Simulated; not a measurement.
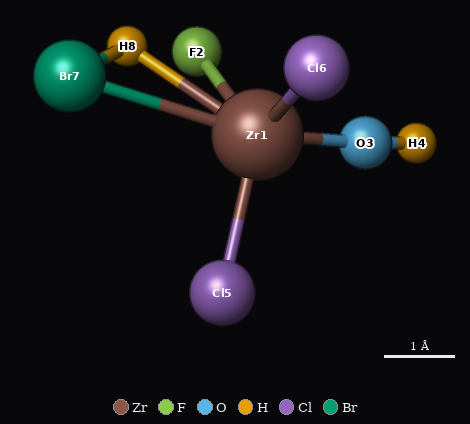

*The starting structure (ball-and-stick view, seen at a tilt; atoms are numbered from 1 in the order of the input). Sticks mark near contacts.*

ZrH₂BrCl₂OF: molecular dynamics (part 1 of 4)

System: ZrH₂BrCl₂OF.
Method: RKS BLYP/def2-SVP.

It belongs to a series of runs on one base structure; here: dynamics from the highest image of the converged band. Figures and captions count atoms from 1; the log counts them from 0 in places.

## What the program printed
```
Engine: dft, aarch64-unknown-linux-gnu
Functional definition: BLYP
  parameter beta = 0.0042
  parameter a = 0.04918
  parameter b = 0.132
  parameter c = 0.2533
  parameter d = 0.349
  exchange = b88_x(beta = beta)
  correlation = lyp_c(a = a, b = b, c = c, d = d)
1420 factors; their error is unknown
mean field evaluation 1: about -101147.4212 eV, gradient 7.1e1 eV
mean field evaluation 2: about -100989.7724 eV, gradient 2.5e2 eV
mean field evaluation 4: about -101154.1710 eV, gradient 2.8e1 eV
mean field evaluation 8: about -101156.2213 eV, gradient 4.2e-1 eV
mean field evaluation 16: about -101156.1277 eV, gradient 2.2e-3 eV
mean field -101156.12768522 eV, -3717.4191263460 hartree, gradient 2.7e-5 eV, S^2 0.000000; 0 other end points of the search recorded, 0 dependent functions left out
the calculation of the forces begins
reference -101156.12814060 eV, -3717.4191430808 hartree; 50, 50 occupied and 87, 87 virtual orbitals, 1420 factors
md step     0: t =     0.00 fs  T =   100.0 K  F+E_penalty+E_count = -101156.12768522 eV  E_kin = 0.077556 eV  conserved = -101156.05012922 eV  (32 SCF iters)
these checks for a lower state are left out or cut short: starts, cluster_reference, orbital_swaps, neighbouring_geometries, increment
1420 factors; their error is unknown
mean field -101156.12683302 eV, -3717.4190950282 hartree, gradient 2.6e-5 eV, S^2 0.000000; 0 other end points of the search recorded, 0 dependent functions left out
the calculation of the forces begins
reference -101156.12728839 eV, -3717.4191117627 hartree; 50, 50 occupied and 87, 87 virtual orbitals, 1420 factors
md step     1: t =     0.50 fs  T =    98.9 K  F+E_penalty+E_count = -101156.12683302 eV  E_kin = 0.076726 eV  conserved = -101156.05010703 eV  (33 SCF iters)
[... from here on the SCF iterations and repeated set-up lines of each step are left out, up to the last step ...]
md step     2: t =     1.00 fs  T =    96.2 K  F+E_penalty+E_count = -101156.12461393 eV  E_kin = 0.074571 eV  conserved = -101156.05004253 eV  (32 SCF iters)
md step     3: t =     1.50 fs  T =    92.9 K  F+E_penalty+E_count = -101156.12203312 eV  E_kin = 0.072065 eV  conserved = -101156.04996813 eV  (32 SCF iters)
md step     4: t =     2.00 fs  T =    90.7 K  F+E_penalty+E_count = -101156.12023702 eV  E_kin = 0.070311 eV  conserved = -101156.04992560 eV  (33 SCF iters)
md step     5: t =     2.50 fs  T =    90.2 K  F+E_penalty+E_count = -101156.11987790 eV  E_kin = 0.069938 eV  conserved = -101156.04993979 eV  (32 SCF iters)
md step     6: t =     3.00 fs  T =    91.2 K  F+E_penalty+E_count = -101156.12073918 eV  E_kin = 0.070738 eV  conserved = -101156.05000147 eV  (32 SCF iters)
md step     7: t =     3.50 fs  T =    92.6 K  F+E_penalty+E_count = -101156.12187427 eV  E_kin = 0.071800 eV  conserved = -101156.05007382 eV  (33 SCF iters)
md step     8: t =     4.00 fs  T =    92.9 K  F+E_penalty+E_count = -101156.12216267 eV  E_kin = 0.072045 eV  conserved = -101156.05011724 eV  (33 SCF iters)
md step     9: t =     4.50 fs  T =    91.3 K  F+E_penalty+E_count = -101156.12091858 eV  E_kin = 0.070807 eV  conserved = -101156.05011175 eV  (33 SCF iters)
md step    10: t =     5.00 fs  T =    87.9 K  F+E_penalty+E_count = -101156.11820764 eV  E_kin = 0.068144 eV  conserved = -101156.05006392 eV  (33 SCF iters)
md step    11: t =     5.50 fs  T =    83.5 K  F+E_penalty+E_count = -101156.11475798 eV  E_kin = 0.064760 eV  conserved = -101156.04999848 eV  (33 SCF iters)
md step    12: t =     6.00 fs  T =    79.5 K  F+E_penalty+E_count = -101156.11158266 eV  E_kin = 0.061638 eV  conserved = -101156.04994439 eV  (32 SCF iters)
md step    13: t =     6.50 fs  T =    76.9 K  F+E_penalty+E_count = -101156.10952556 eV  E_kin = 0.059602 eV  conserved = -101156.04992333 eV  (25 SCF iters)
md step    14: t =     7.00 fs  T =    76.0 K  F+E_penalty+E_count = -101156.10891647 eV  E_kin = 0.058973 eV  conserved = -101156.04994319 eV  (25 SCF iters)
md step    15: t =     7.50 fs  T =    76.7 K  F+E_penalty+E_count = -101156.10944486 eV  E_kin = 0.059449 eV  conserved = -101156.04999608 eV  (32 SCF iters)
md step    16: t =     8.00 fs  T =    77.7 K  F+E_penalty+E_count = -101156.11028649 eV  E_kin = 0.060226 eV  conserved = -101156.05006029 eV  (33 SCF iters)
md step    17: t =     8.50 fs  T =    77.8 K  F+E_penalty+E_count = -101156.11044822 eV  E_kin = 0.060341 eV  conserved = -101156.05010698 eV  (32 SCF iters)
md step    18: t =     9.00 fs  T =    76.2 K  F+E_penalty+E_count = -101156.10922027 eV  E_kin = 0.059109 eV  conserved = -101156.05011158 eV  (33 SCF iters)
md step    19: t =     9.50 fs  T =    72.8 K  F+E_penalty+E_count = -101156.10655197 eV  E_kin = 0.056484 eV  conserved = -101156.05006755 eV  (33 SCF iters)
md step    20: t =    10.00 fs  T =    68.5 K  F+E_penalty+E_count = -101156.10314036 eV  E_kin = 0.053146 eV  conserved = -101156.04999461 eV  (33 SCF iters)
md step    21: t =    10.50 fs  T =    64.7 K  F+E_penalty+E_count = -101156.10011646 eV  E_kin = 0.050184 eV  conserved = -101156.04993214 eV  (33 SCF iters)
md step    22: t =    11.00 fs  T =    62.6 K  F+E_penalty+E_count = -101156.09844079 eV  E_kin = 0.048524 eV  conserved = -101156.04991671 eV  (26 SCF iters)
md step    23: t =    11.50 fs  T =    62.4 K  F+E_penalty+E_count = -101156.09834966 eV  E_kin = 0.048392 eV  conserved = -101156.04995777 eV  (26 SCF iters)
md step    24: t =    12.00 fs  T =    63.4 K  F+E_penalty+E_count = -101156.09921266 eV  E_kin = 0.049182 eV  conserved = -101156.05003100 eV  (33 SCF iters)
md step    25: t =    12.50 fs  T =    64.2 K  F+E_penalty+E_count = -101156.09989932 eV  E_kin = 0.049804 eV  conserved = -101156.05009536 eV  (34 SCF iters)
md step    26: t =    13.00 fs  T =    63.6 K  F+E_penalty+E_count = -101156.09940605 eV  E_kin = 0.049288 eV  conserved = -101156.05011814 eV  (33 SCF iters)
md step    27: t =    13.50 fs  T =    60.9 K  F+E_penalty+E_count = -101156.09735866 eV  E_kin = 0.047266 eV  conserved = -101156.05009218 eV  (34 SCF iters)
md step    28: t =    14.00 fs  T =    56.9 K  F+E_penalty+E_count = -101156.09413823 eV  E_kin = 0.044104 eV  conserved = -101156.05003378 eV  (33 SCF iters)
md step    29: t =    14.50 fs  T =    52.4 K  F+E_penalty+E_count = -101156.09063917 eV  E_kin = 0.040668 eV  conserved = -101156.04997101 eV  (33 SCF iters)
md step    30: t =    15.00 fs  T =    48.9 K  F+E_penalty+E_count = -101156.08783500 eV  E_kin = 0.037905 eV  conserved = -101156.04993034 eV  (27 SCF iters)
md step    31: t =    15.50 fs  T =    47.0 K  F+E_penalty+E_count = -101156.08636039 eV  E_kin = 0.036433 eV  conserved = -101156.04992748 eV  (25 SCF iters)
md step    32: t =    16.00 fs  T =    46.8 K  F+E_penalty+E_count = -101156.08626005 eV  E_kin = 0.036297 eV  conserved = -101156.04996314 eV  (26 SCF iters)
md step    33: t =    16.50 fs  T =    47.6 K  F+E_penalty+E_count = -101156.08697709 eV  E_kin = 0.036955 eV  conserved = -101156.05002256 eV  (34 SCF iters)
md step    34: t =    17.00 fs  T =    48.4 K  F+E_penalty+E_count = -101156.08758554 eV  E_kin = 0.037505 eV  conserved = -101156.05008066 eV  (34 SCF iters)
md step    35: t =    17.50 fs  T =    47.8 K  F+E_penalty+E_count = -101156.08719503 eV  E_kin = 0.037086 eV  conserved = -101156.05010884 eV  (34 SCF iters)
md step    36: t =    18.00 fs  T =    45.5 K  F+E_penalty+E_count = -101156.08539081 eV  E_kin = 0.035302 eV  conserved = -101156.05008929 eV  (33 SCF iters)
md step    37: t =    18.50 fs  T =    41.9 K  F+E_penalty+E_count = -101156.08249956 eV  E_kin = 0.032473 eV  conserved = -101156.05002702 eV  (34 SCF iters)
md step    38: t =    19.00 fs  T =    38.1 K  F+E_penalty+E_count = -101156.07949903 eV  E_kin = 0.029547 eV  conserved = -101156.04995231 eV  (34 SCF iters)
md step    39: t =    19.50 fs  T =    35.6 K  F+E_penalty+E_count = -101156.07754563 eV  E_kin = 0.027639 eV  conserved = -101156.04990650 eV  (34 SCF iters)
md step    40: t =    20.00 fs  T =    35.4 K  F+E_penalty+E_count = -101156.07734441 eV  E_kin = 0.027428 eV  conserved = -101156.04991636 eV  (34 SCF iters)
md step    41: t =    20.50 fs  T =    37.1 K  F+E_penalty+E_count = -101156.07874452 eV  E_kin = 0.028769 eV  conserved = -101156.04997584 eV  (32 SCF iters)
md step    42: t =    21.00 fs  T =    39.7 K  F+E_penalty+E_count = -101156.08083045 eV  E_kin = 0.030780 eV  conserved = -101156.05005033 eV  (34 SCF iters)
md step    43: t =    21.50 fs  T =    41.7 K  F+E_penalty+E_count = -101156.08244588 eV  E_kin = 0.032346 eV  conserved = -101156.05009986 eV  (33 SCF iters)
md step    44: t =    22.00 fs  T =    42.2 K  F+E_penalty+E_count = -101156.08280601 eV  E_kin = 0.032704 eV  conserved = -101156.05010163 eV  (32 SCF iters)
md step    45: t =    22.50 fs  T =    41.0 K  F+E_penalty+E_count = -101156.08185031 eV  E_kin = 0.031790 eV  conserved = -101156.05006029 eV  (33 SCF iters)
md step    46: t =    23.00 fs  T =    38.9 K  F+E_penalty+E_count = -101156.08019323 eV  E_kin = 0.030194 eV  conserved = -101156.04999946 eV  (33 SCF iters)
md step    47: t =    23.50 fs  T =    37.2 K  F+E_penalty+E_count = -101156.07877380 eV  E_kin = 0.028827 eV  conserved = -101156.04994700 eV  (32 SCF iters)
md step    48: t =    24.00 fs  T =    36.7 K  F+E_penalty+E_count = -101156.07841192 eV  E_kin = 0.028487 eV  conserved = -101156.04992522 eV  (33 SCF iters)
md step    49: t =    24.50 fs  T =    38.0 K  F+E_penalty+E_count = -101156.07945312 eV  E_kin = 0.029510 eV  conserved = -101156.04994334 eV  (33 SCF iters)
md step    50: t =    25.00 fs  T =    40.8 K  F+E_penalty+E_count = -101156.08162095 eV  E_kin = 0.031626 eV  conserved = -101156.04999507 eV  (33 SCF iters)
md step    51: t =    25.50 fs  T =    43.9 K  F+E_penalty+E_count = -101156.08411744 eV  E_kin = 0.034057 eV  conserved = -101156.05006017 eV  (33 SCF iters)
md step    52: t =    26.00 fs  T =    46.2 K  F+E_penalty+E_count = -101156.08594506 eV  E_kin = 0.035835 eV  conserved = -101156.05011026 eV  (32 SCF iters)
md step    53: t =    26.50 fs  T =    46.7 K  F+E_penalty+E_count = -101156.08635154 eV  E_kin = 0.036232 eV  conserved = -101156.05011975 eV  (32 SCF iters)
md step    54: t =    27.00 fs  T =    45.3 K  F+E_penalty+E_count = -101156.08522273 eV  E_kin = 0.035144 eV  conserved = -101156.05007923 eV  (33 SCF iters)
md step    55: t =    27.50 fs  T =    42.8 K  F+E_penalty+E_count = -101156.08321448 eV  E_kin = 0.033210 eV  conserved = -101156.05000472 eV  (33 SCF iters)
md step    56: t =    28.00 fs  T =    40.7 K  F+E_penalty+E_count = -101156.08149071 eV  E_kin = 0.031556 eV  conserved = -101156.04993453 eV  (33 SCF iters)
md step    57: t =    28.50 fs  T =    40.3 K  F+E_penalty+E_count = -101156.08114059 eV  E_kin = 0.031234 eV  conserved = -101156.04990687 eV  (33 SCF iters)
md step    58: t =    29.00 fs  T =    42.1 K  F+E_penalty+E_count = -101156.08259538 eV  E_kin = 0.032659 eV  conserved = -101156.04993606 eV  (33 SCF iters)
md step    59: t =    29.50 fs  T =    45.7 K  F+E_penalty+E_count = -101156.08541169 eV  E_kin = 0.035409 eV  conserved = -101156.05000274 eV  (33 SCF iters)
md step    60: t =    30.00 fs  T =    49.6 K  F+E_penalty+E_count = -101156.08856449 eV  E_kin = 0.038497 eV  conserved = -101156.05006745 eV  (33 SCF iters)
md step    61: t =    30.50 fs  T =    52.8 K  F+E_penalty+E_count = -101156.09104627 eV  E_kin = 0.040950 eV  conserved = -101156.05009630 eV  (33 SCF iters)
md step    62: t =    31.00 fs  T =    54.6 K  F+E_penalty+E_count = -101156.09239154 eV  E_kin = 0.042313 eV  conserved = -101156.05007864 eV  (33 SCF iters)
md step    63: t =    31.50 fs  T =    55.2 K  F+E_penalty+E_count = -101156.09285325 eV  E_kin = 0.042825 eV  conserved = -101156.05002796 eV  (34 SCF iters)
md step    64: t =    32.00 fs  T =    55.7 K  F+E_penalty+E_count = -101156.09320519 eV  E_kin = 0.043234 eV  conserved = -101156.04997087 eV  (34 SCF iters)
md step    65: t =    32.50 fs  T =    57.2 K  F+E_penalty+E_count = -101156.09433083 eV  E_kin = 0.044397 eV  conserved = -101156.04993392 eV  (26 SCF iters)
md step    66: t =    33.00 fs  T =    60.4 K  F+E_penalty+E_count = -101156.09680564 eV  E_kin = 0.046872 eV  conserved = -101156.04993369 eV  (26 SCF iters)
md step    67: t =    33.50 fs  T =    65.3 K  F+E_penalty+E_count = -101156.10063134 eV  E_kin = 0.050659 eV  conserved = -101156.04997223 eV  (33 SCF iters)
md step    68: t =    34.00 fs  T =    71.1 K  F+E_penalty+E_count = -101156.10520256 eV  E_kin = 0.055166 eV  conserved = -101156.05003649 eV  (33 SCF iters)
md step    69: t =    34.50 fs  T =    76.6 K  F+E_penalty+E_count = -101156.10951640 eV  E_kin = 0.059415 eV  conserved = -101156.05010132 eV  (32 SCF iters)
md step    70: t =    35.00 fs  T =    80.5 K  F+E_penalty+E_count = -101156.11256911 eV  E_kin = 0.062431 eV  conserved = -101156.05013793 eV  (33 SCF iters)
md step    71: t =    35.50 fs  T =    82.1 K  F+E_penalty+E_count = -101156.11380591 eV  E_kin = 0.063680 eV  conserved = -101156.05012604 eV  (32 SCF iters)
md step    72: t =    36.00 fs  T =    81.7 K  F+E_penalty+E_count = -101156.11342669 eV  E_kin = 0.063360 eV  conserved = -101156.05006705 eV  (33 SCF iters)
md step    73: t =    36.50 fs  T =    80.4 K  F+E_penalty+E_count = -101156.11235216 eV  E_kin = 0.062364 eV  conserved = -101156.04998852 eV  (32 SCF iters)
md step    74: t =    37.00 fs  T =    79.8 K  F+E_penalty+E_count = -101156.11179342 eV  E_kin = 0.061861 eV  conserved = -101156.04993217 eV  (32 SCF iters)
md step    75: t =    37.50 fs  T =    80.8 K  F+E_penalty+E_count = -101156.11261543 eV  E_kin = 0.062687 eV  conserved = -101156.04992892 eV  (32 SCF iters)
md step    76: t =    38.00 fs  T =    83.7 K  F+E_penalty+E_count = -101156.11487060 eV  E_kin = 0.064893 eV  conserved = -101156.04997808 eV  (33 SCF iters)
md step    77: t =    38.50 fs  T =    87.4 K  F+E_penalty+E_count = -101156.11780905 eV  E_kin = 0.067761 eV  conserved = -101156.05004812 eV  (32 SCF iters)
md step    78: t =    39.00 fs  T =    90.6 K  F+E_penalty+E_count = -101156.12035411 eV  E_kin = 0.070256 eV  conserved = -101156.05009835 eV  (32 SCF iters)
md step    79: t =    39.50 fs  T =    92.3 K  F+E_penalty+E_count = -101156.12172298 eV  E_kin = 0.071619 eV  conserved = -101156.05010353 eV  (33 SCF iters)
md step    80: t =    40.00 fs  T =    92.5 K  F+E_penalty+E_count = -101156.12182225 eV  E_kin = 0.071758 eV  conserved = -101156.05006466 eV  (33 SCF iters)
md step    81: t =    40.50 fs  T =    91.9 K  F+E_penalty+E_count = -101156.12124495 eV  E_kin = 0.071242 eV  conserved = -101156.05000327 eV  (32 SCF iters)
md step    82: t =    41.00 fs  T =    91.5 K  F+E_penalty+E_count = -101156.12094205 eV  E_kin = 0.070993 eV  conserved = -101156.04994857 eV  (32 SCF iters)
md step    83: t =    41.50 fs  T =    92.6 K  F+E_penalty+E_count = -101156.12176797 eV  E_kin = 0.071843 eV  conserved = -101156.04992461 eV  (33 SCF iters)
md step    84: t =    42.00 fs  T =    95.6 K  F+E_penalty+E_count = -101156.12409913 eV  E_kin = 0.074156 eV  conserved = -101156.04994266 eV  (33 SCF iters)
md step    85: t =    42.50 fs  T =   100.1 K  F+E_penalty+E_count = -101156.12765411 eV  E_kin = 0.077656 eV  conserved = -101156.04999813 eV  (32 SCF iters)
md step    86: t =    43.00 fs  T =   105.1 K  F+E_penalty+E_count = -101156.13156790 eV  E_kin = 0.081496 eV  conserved = -101156.05007153 eV  (32 SCF iters)
md step    87: t =    43.50 fs  T =   109.0 K  F+E_penalty+E_count = -101156.13470349 eV  E_kin = 0.084570 eV  conserved = -101156.05013377 eV  (32 SCF iters)
md step    88: t =    44.00 fs  T =   110.8 K  F+E_penalty+E_count = -101156.13611001 eV  E_kin = 0.085953 eV  conserved = -101156.05015657 eV  (32 SCF iters)
md step    89: t =    44.50 fs  T =   110.0 K  F+E_penalty+E_count = -101156.13545815 eV  E_kin = 0.085331 eV  conserved = -101156.05012671 eV  (33 SCF iters)
md step    90: t =    45.00 fs  T =   107.3 K  F+E_penalty+E_count = -101156.13323525 eV  E_kin = 0.083179 eV  conserved = -101156.05005644 eV  (33 SCF iters)
md step    91: t =    45.50 fs  T =   103.9 K  F+E_penalty+E_count = -101156.13054431 eV  E_kin = 0.080563 eV  conserved = -101156.04998156 eV  (32 SCF iters)
md step    92: t =    46.00 fs  T =   101.4 K  F+E_penalty+E_count = -101156.12855086 eV  E_kin = 0.078609 eV  conserved = -101156.04994223 eV  (33 SCF iters)
md step    93: t =    46.50 fs  T =   100.5 K  F+E_penalty+E_count = -101156.12787308 eV  E_kin = 0.077916 eV  conserved = -101156.04995702 eV  (32 SCF iters)
md step    94: t =    47.00 fs  T =   100.9 K  F+E_penalty+E_count = -101156.12829859 eV  E_kin = 0.078287 eV  conserved = -101156.05001128 eV  (32 SCF iters)
md step    95: t =    47.50 fs  T =   101.8 K  F+E_penalty+E_count = -101156.12900602 eV  E_kin = 0.078938 eV  conserved = -101156.05006810 eV  (33 SCF iters)
md step    96: t =    48.00 fs  T =   101.9 K  F+E_penalty+E_count = -101156.12912140 eV  E_kin = 0.079027 eV  conserved = -101156.05009402 eV  (32 SCF iters)
md step    97: t =    48.50 fs  T =   100.8 K  F+E_penalty+E_count = -101156.12823346 eV  E_kin = 0.078156 eV  conserved = -101156.05007761 eV  (32 SCF iters)
md step    98: t =    49.00 fs  T =    98.7 K  F+E_penalty+E_count = -101156.12658139 eV  E_kin = 0.076550 eV  conserved = -101156.05003120 eV  (32 SCF iters)
md step    99: t =    49.50 fs  T =    96.6 K  F+E_penalty+E_count = -101156.12487523 eV  E_kin = 0.074895 eV  conserved = -101156.04998021 eV  (32 SCF iters)
md step   100: t =    50.00 fs  T =    95.4 K  F+E_penalty+E_count = -101156.12390476 eV  E_kin = 0.073955 eV  conserved = -101156.04995009 eV  (32 SCF iters)
md step   101: t =    50.50 fs  T =    95.7 K  F+E_penalty+E_count = -101156.12414220 eV  E_kin = 0.074186 eV  conserved = -101156.04995577 eV  (32 SCF iters)
md step   102: t =    51.00 fs  T =    97.3 K  F+E_penalty+E_count = -101156.12549804 eV  E_kin = 0.075500 eV  conserved = -101156.04999795 eV  (33 SCF iters)
md step   103: t =    51.50 fs  T =    99.6 K  F+E_penalty+E_count = -101156.12730530 eV  E_kin = 0.077242 eV  conserved = -101156.05006319 eV  (33 SCF iters)
md step   104: t =    52.00 fs  T =   101.1 K  F+E_penalty+E_count = -101156.12853885 eV  E_kin = 0.078413 eV  conserved = -101156.05012635 eV  (33 SCF iters)
md step   105: t =    52.50 fs  T =   100.6 K  F+E_penalty+E_count = -101156.12821669 eV  E_kin = 0.078058 eV  conserved = -101156.05015880 eV  (33 SCF iters)
md step   106: t =    53.00 fs  T =    97.6 K  F+E_penalty+E_count = -101156.12585056 eV  E_kin = 0.075711 eV  conserved = -101156.05013980 eV  (33 SCF iters)
md step   107: t =    53.50 fs  T =    92.4 K  F+E_penalty+E_count = -101156.12175292 eV  E_kin = 0.071682 eV  conserved = -101156.05007136 eV  (33 SCF iters)
md step   108: t =    54.00 fs  T =    86.4 K  F+E_penalty+E_count = -101156.11699584 eV  E_kin = 0.067014 eV  conserved = -101156.04998208 eV  (33 SCF iters)
md step   109: t =    54.50 fs  T =    81.3 K  F+E_penalty+E_count = -101156.11296250 eV  E_kin = 0.063047 eV  conserved = -101156.04991571 eV  (33 SCF iters)
md step   110: t =    55.00 fs  T =    78.4 K  F+E_penalty+E_count = -101156.11067733 eV  E_kin = 0.060772 eV  conserved = -101156.04990556 eV  (26 SCF iters)
md step   111: t =    55.50 fs  T =    77.8 K  F+E_penalty+E_count = -101156.11030164 eV  E_kin = 0.060349 eV  conserved = -101156.04995255 eV  (26 SCF iters)
md step   112: t =    56.00 fs  T =    78.8 K  F+E_penalty+E_count = -101156.11111737 eV  E_kin = 0.061092 eV  conserved = -101156.05002499 eV  (33 SCF iters)
```

The BLYP/def2-SVP dynamics run behind this (8 atoms in its input) took 7.5 min of wall time on 4 threads of Arm Neoverse V2, with a peak memory of 0.22 GiB. The command was `dft run input.yaml --threads 4 --pin off --max-ram 5120MiB --backend cpu --events-out ev --progress --plain --runs-dir out`. The host was shared, and the program was a development build.
